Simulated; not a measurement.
**CH₃ClGe (SMILES [CH3][Ge][Cl]) (triplet): density, localisation and related maps**

Input

```
crystal:
  periodic: [false, false, false]
  atoms:
    - {symbol: C, position_ang: [-0.072211, -0.741384, -0.213157]}
    - {symbol: Cl, position_ang: [1.358617, 2.369895, 0.542699]}
    - {symbol: Ge, position_ang: [-0.109254, 0.828119, 1.016709]}
    - {symbol: H, position_ang: [0.924909, -1.197944, -0.152548]}
    - {symbol: H, position_ang: [-0.290054, -0.384648, -1.228825]}
    - {symbol: H, position_ang: [-0.842198, -1.448549, 0.121893]}
basis:
  gaussian: {orbitals: def2-TZVPD}
magnetization: {spin_polarized: true, initial_magnetization: 2}
hamiltonian: {xc: {name: PBE0}}
output: {forces: true, orbitals: {seedname: orbitals}}
```

Launched as:

```sh
dft run input.yaml --threads 2 --pin off --max-ram 4350MiB --events-out events.jsonl --progress --plain --runs-dir runs
```

Geometry: PBE0-D3(BJ)/def2-SVP.

The calculation used isolated molecule in a Gaussian basis; Kohn-Sham density functional theory, functional PBE0.

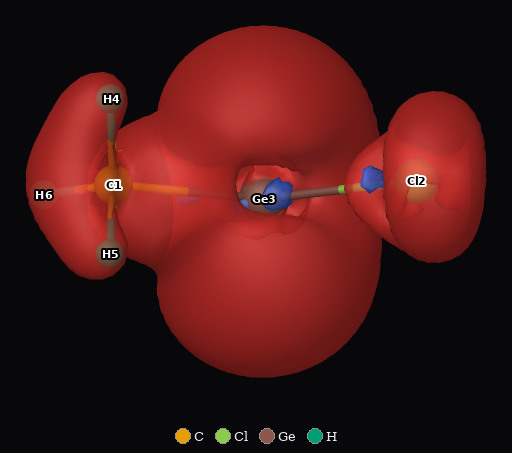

Figure 1. Isosurfaces of the spin density at +0.02 (red) and −0.02 e/Å³ (blue), seen from one side.

Question: Where is the unpaired spin?

Answer: The unpaired spin (2 electrons) lies mostly on Ge3 (about 1.5), C1 (about 0.2) and Cl2 (about 0.2), in electrons by Hirshfeld's partition.

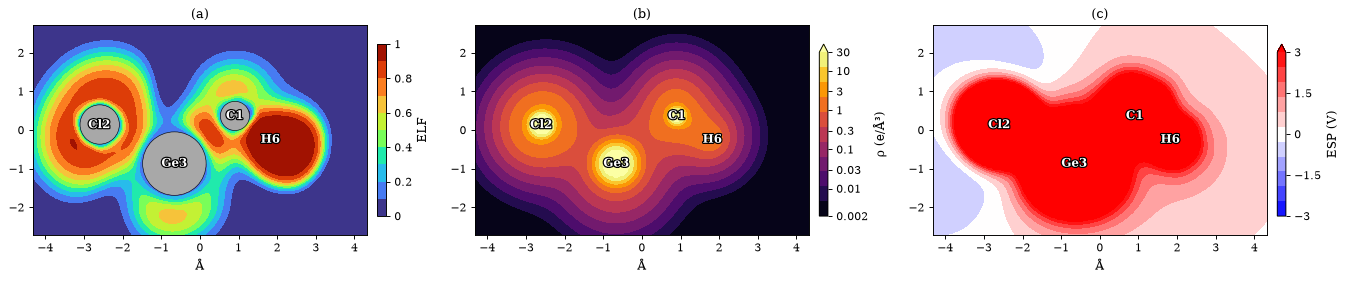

Figure 2. (a) ELF; (b) electron density; (c) electrostatic potential on the plane of atoms Ge3, C1 and H6. Grey discs cover the atomic cores in the ELF map.

Question: What does the map show?

Answer: The section cuts through C, Cl, Ge and H sites.
C–Ge (1.99 Å): the density is about 0.77 e/Å³ at the midpoint; the ELF peaks at about 0.90 in the valence shell of C, 0.7 Å from its nucleus, and is about 0.65 at the midpoint.
Ge–Cl (2.18 Å): ρ at the midpoint is about 0.72 e/Å³; the ELF peaks at about 0.80 in the valence shell of Cl, 0.8 Å from its nucleus, and is about 0.65 at the midpoint.
C–H (1.10 Å): ρ at the midpoint is about 2 e/Å³; the ELF climbs to about 1 towards the hydrogen, as it does in any bond to H: an ordinary covalent bond to hydrogen.
The ELF also peaks beside Cl2, away from the bonds: non-bonding electrons, paired or unpaired.
In this plane, outside the dense part of the molecule, the potential is most negative (−0.6 V) near Cl2.

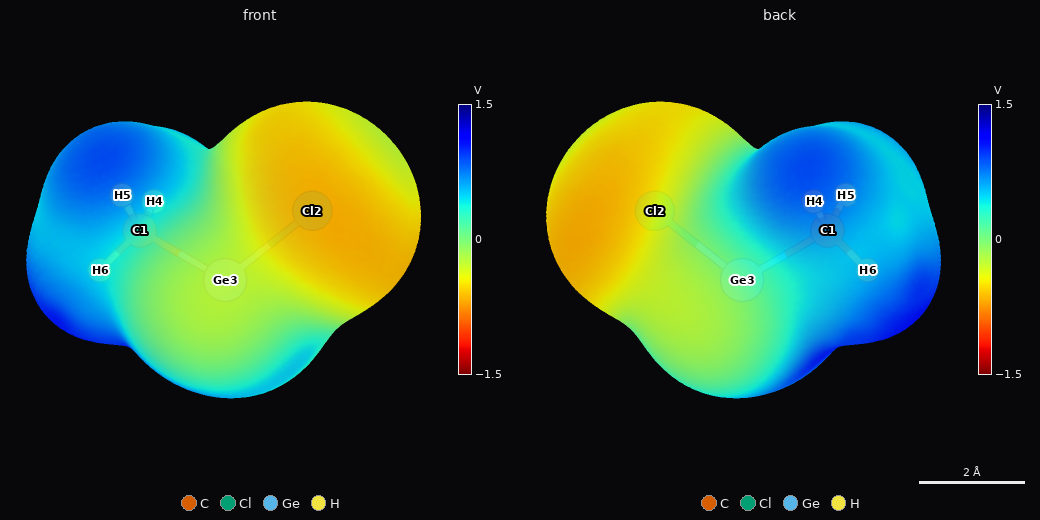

Figure 3. The electrostatic potential painted on the density surface at 0.001 e/bohr³, seen from the front and from behind; red is negative and blue positive.

Question: Which sites attract a positive test charge, and which a negative one?

Answer: A positive charge is drawn to the negative regions and a negative charge to the positive ones. The most negative region (about −0.7 V) lies over Cl2, the most positive (about +1.1 V) over Ge3 and H6.

Time and hardware: the run behind this (6 atoms in its input) needed 6.6 s of wall time on 2 threads of Arm Neoverse V1. The host was shared, and the program was a development build.
